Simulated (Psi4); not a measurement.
# DSD-PBEP86/def2-TZVP (density fitting for correlation) run of NBrO (nitrosyl bromide)

What is the vertical singlet–triplet gap of NBrO (nitrosyl bromide) at DSD-PBEP86/def2-TZVP (density fitting for correlation)? 

Program for the calculation: Psi4 1.11.

2 further runs of the same task are left out: 2 set aside as unsound or not needed.

## 1. The molecule

NBrO: 3 atoms, total charge 0, spin state singlet. As SMILES, `O=NBr`. The shape is that of a PBE0-D4/def2-TZVP optimisation.

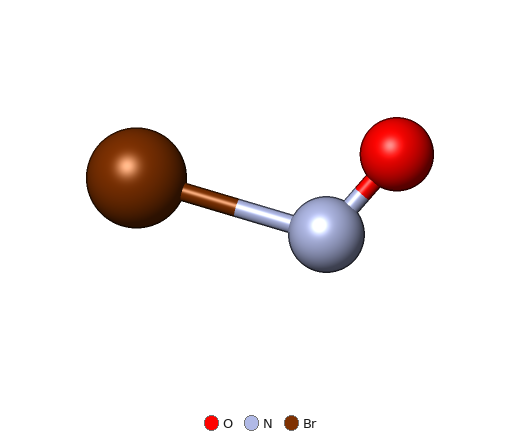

Viewed from a chosen angle; oxygen red, nitrogen light blue, bromine brown.

## 2. The energy at DSD-PBEP86/def2-TZVP (density fitting for correlation)

Contents of brno.inp:

```
memory 1.6 GB

molecule {
  0 1
  O      0.941780    -0.646800     0.448530
  N     -0.044940    -0.636480    -0.092930
  Br    -0.896840     1.283280    -0.355590
  symmetry c1
  no_reorient
  no_com
}

set basis def2-TZVP
set puream true
set e_convergence 1e-09
set d_convergence 1e-08
set scf_type pk
set dft_radial_points 99
set dft_spherical_points 590
set num_frozen_docc 11

energy("dsd-pbep86")
print_variables()
```

On the command line:

```console
$ psi4 -n 1 brno.inp brno.out
```

brno.out:

```text
[...]
  Running in c1 symmetry.
[...]
  Nuclear repulsion =  140.795785520346357
[...]
  Multiplicity = 1
[...]
  Nalpha       = 25
  Nbeta        = 25
[...]
    Number of basis functions: 110
[...]
   @RKS iter   1: -2702.34538274294573   -1.84492e+00   1.26246e-02 DIIS/ADIIS
[...]
   @RKS iter  14: -2702.68951874310869   -5.00222e-12   6.97824e-09 DIIS
[...]
    Orbital Energies [Eh]
    ---------------------
    Doubly Occupied:
       1A   -487.513889     2A    -64.228541     3A    -57.736860
       4A    -57.734938     5A    -57.734699     6A    -20.253295
       7A    -15.393142     8A     -9.439201     9A     -7.124100
      10A     -7.117003    11A     -7.116168    12A     -2.994312
      13A     -2.991904    14A     -2.991035    15A     -2.983709
      16A     -2.983684    17A     -1.571887    18A     -0.963120
      19A     -0.869080    20A     -0.709023    21A     -0.691967
      22A     -0.685433    23A     -0.380132    24A     -0.378967
      25A     -0.366676
[...]
  @RKS Final Energy: -2702.68951874310869
   => Energetics <=
    Nuclear Repulsion Energy =            140.7957855203463566
    One-Electron Energy =               -4039.8495779173695155
    Two-Electron Energy =                1226.5779290685964042
    DFT Exchange-Correlation Energy =     -30.2136554146817389
    Empirical Dispersion Energy =           0.0000000000000000
    VV10 Nonlocal Energy =                  0.0000000000000000
    Total Energy =                      -2702.6895187431086924
[...]
 Multipole Moments:
 ------------------------------------------------------------------------------------
     Multipole            Electronic (a.u.)      Nuclear  (a.u.)        Total (a.u.)
 ------------------------------------------------------------------------------------
 L = 1.  Multiply by 2.5417464519 to convert [e a0] to [Debye]
 Dipole X            :         46.0975152          -45.6741891            0.4233261
 Dipole Y            :        -67.3528336           66.6790619           -0.6737716
 Dipole Z            :         18.1279191          -17.9673648            0.1605542
 Magnitude           :                                                    0.8117579
[...]
```

It took 25 s on 1 thread of Intel Xeon Platinum 8259CL at 2.50GHz (Skylake/Cascade Lake), shared host; peak memory 0.55 GiB.

## 3. The triplet at the same level

Contents of job.py:

```python
import psi4

psi4.set_memory('1600 MB')
psi4.set_num_threads(1)
psi4.core.set_output_file('brno.out', False)

molecule = psi4.geometry("""
0 3
O      0.941780    -0.646800     0.448530
N     -0.044940    -0.636480    -0.092930
Br    -0.896840     1.283280    -0.355590
units angstrom
symmetry c1
""")

psi4.set_options({
    'basis': 'def2-TZVP',
    'reference': 'uks',
    'puream': True,
    'e_convergence': 1e-09,
    'd_convergence': 1e-08,
    'scf_type': 'pk',
    'dft_radial_points': 99,
    'dft_spherical_points': 590,
    'num_frozen_docc': 11,
    'maxiter': 100,
})

E, wfn = psi4.energy('dsd-pbep86', return_wfn=True)
print('E =', round(E, 9))
for k, v in sorted(psi4.core.scalar_variables().items()):
    print(f'{k:45s} {v:18.10f}')
```

On the command line:

```console
$ python job.py
```

brno.out:

```text
[...]
  Running in c1 symmetry.
[...]
  Nuclear repulsion =  140.795785520346357
[...]
  Multiplicity = 3
[...]
  Nalpha       = 26
  Nbeta        = 24
[...]
    Number of basis functions: 110
[...]
   @UKS iter   1: -2702.39531737808147   -1.89485e+00   1.18098e-02 ADIIS/DIIS
[...]
   @UKS iter  21: -2702.65654336032367   -6.82121e-12   7.46432e-09 DIIS
[...]
   @S^2 Observed:                2.052411983E+00
[...]
    Orbital Energies [Eh]
    ---------------------
    Alpha Occupied:
       1A   -487.557265     2A    -64.270830     3A    -57.783146
       4A    -57.776348     5A    -57.776242     6A    -20.213415
       7A    -15.296285     8A     -9.483335     9A     -7.177910
      10A     -7.156874    11A     -7.156667    12A     -3.042810
      13A     -3.037474    14A     -3.037339    15A     -3.021633
      16A     -3.021633    17A     -1.539954    18A     -0.998578
      19A     -0.886006    20A     -0.737201    21A     -0.689692
      22A     -0.674261    23A     -0.429875    24A     -0.422100
      25A     -0.413223    26A     -0.351066
    Alpha Virtual:
[...]
  @UKS Final Energy: -2702.65654336032367
   => Energetics <=
    Nuclear Repulsion Energy =            140.7957855203463566
    One-Electron Energy =               -4039.2153368722301821
    Two-Electron Energy =                1225.9957630851349677
    DFT Exchange-Correlation Energy =     -30.2327550935748661
    Empirical Dispersion Energy =           0.0000000000000000
    VV10 Nonlocal Energy =                  0.0000000000000000
    Total Energy =                      -2702.6565433603236670
[...]
 Multipole Moments:
 ------------------------------------------------------------------------------------
     Multipole            Electronic (a.u.)      Nuclear  (a.u.)        Total (a.u.)
 ------------------------------------------------------------------------------------
 L = 1.  Multiply by 2.5417464519 to convert [e a0] to [Debye]
 Dipole X            :         -3.4341095            3.4253501           -0.0087594
 Dipole Y            :          4.4576327           -4.4906636           -0.0330309
 Dipole Z            :          0.0000000           -0.0000000            0.0000000
 Magnitude           :                                                    0.0341726
[...]
```

The script printed:

```text
E = -2702.997641496
CURRENT ENERGY                                  -2702.9976414964
CURRENT REFERENCE ENERGY                        -2702.6565433603
DD SOLVATION ENERGY                                 0.0000000000
DFT FUNCTIONAL TOTAL ENERGY                     -2702.6565433603
DFT TOTAL ENERGY                                -2702.9976414964
DFT VV10 ENERGY                                     0.0000000000
DFT XC ENERGY                                     -30.2327550936
DOUBLE-HYBRID CORRECTION ENERGY                    -0.3410981361
DSD-PBEP86 DOUBLE-HYBRID CORRECTION ENERGY         -0.3410981361
DSD-PBEP86 TOTAL ENERGY                         -2702.9976414964
GRID ELECTRONS ALPHA                               26.0000000217
GRID ELECTRONS BETA                                23.9999999446
GRID ELECTRONS TOTAL                               49.9999999664
NUCLEAR REPULSION ENERGY                          140.7957855203
ONE-ELECTRON ENERGY                             -4039.2153368722
PCM POLARIZATION ENERGY                             0.0000000000
PE ENERGY                                           0.0000000000
SCF ITERATION ENERGY                            -2702.6565433603
SCF ITERATIONS                                     21.0000000000
SCF TOTAL ENERGY                                -2702.6565433603
TWO-ELECTRON ENERGY                              1225.9957630851
XC GRID RADIAL POINTS                              99.0000000000
XC GRID SPHERICAL POINTS                          590.0000000000
XC GRID TOTAL POINTS                           165501.0000000000
```

It took 43 s on 1 thread of Intel Xeon Platinum 8259CL at 2.50GHz (Skylake/Cascade Lake), shared host; peak memory 0.55 GiB.

## 4. Outcome

Level: DSD-PBEP86/def2-TZVP (density fitting for correlation), 11 core orbitals frozen.

| quantity | value |
| --- | --- |
| singlet: total energy | -2703.06661 Eh |
| singlet: HOMO energy (SCF part's orbitals) | -9.98 eV |
| singlet: LUMO energy (SCF part's orbitals) | -0.85 eV |
| singlet: HOMO–LUMO gap (SCF part's orbitals) | 9.13 eV |
| triplet: total energy | -2702.99764 Eh |
| triplet: HOMO energy (SCF part's orbitals) (highest over α and β) | -9.55 eV |
| triplet: LUMO energy (SCF part's orbitals) (lowest over α and β) | -2.64 eV |
| triplet: ⟨S²⟩ | 2.052 |
| vertical energy of the triplet above the singlet | 1.877 eV |

At this shape the triplet lies 1.88 eV (181 kJ/mol) above the singlet.
